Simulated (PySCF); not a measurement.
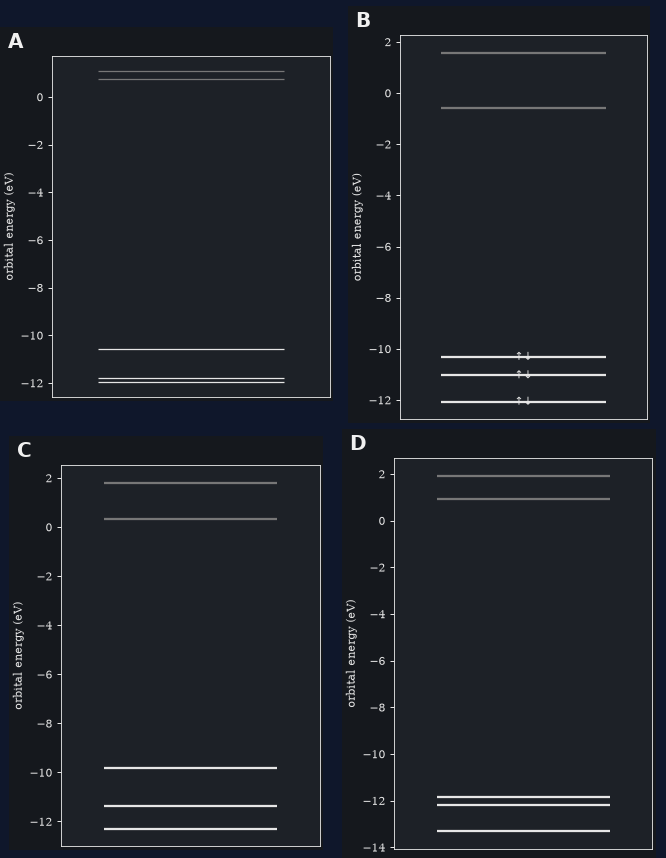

Kohn-Sham orbital energies near the frontier, LC-wPBE/def2-SVPD, PySCF, at a PBE0-D3(BJ)/def2-SVP geometry (no frequency check), isolated molecule; empty levels in grey, levels within 0.03 eV side by side.

**Assign the panels.**
1. BGePH₆, SMILES B[PH][GeH3], singlet
2. C₄H₄N₂Si, SMILES C#C[Si@H](C#N)N=C
3. C₄H₃BCl₂, SMILES C=CC#CB(Cl)Cl
4. C₂H₆B₂F₂, SMILES CBCB(F)F

A: 2 (HOMO −10.60 eV, LUMO 0.76 eV)
B: 3 (HOMO −10.32 eV, LUMO −0.60 eV)
C: 1 (HOMO −9.84 eV, LUMO 0.35 eV)
D: 4 (HOMO −11.84 eV, LUMO 0.94 eV)

Limits of at least one run: empty levels above zero depend strongly on the basis; one conformer of a flexible molecule.

Timing: 4 timed runs behind this (TDDFT LC-wPBE/def2-SVPD; inputs of 9 to 12 atoms) took 30 s to 3 min of wall time each, on one thread of various Arm Neoverse processors. The hosts were shared, so the times are rough.
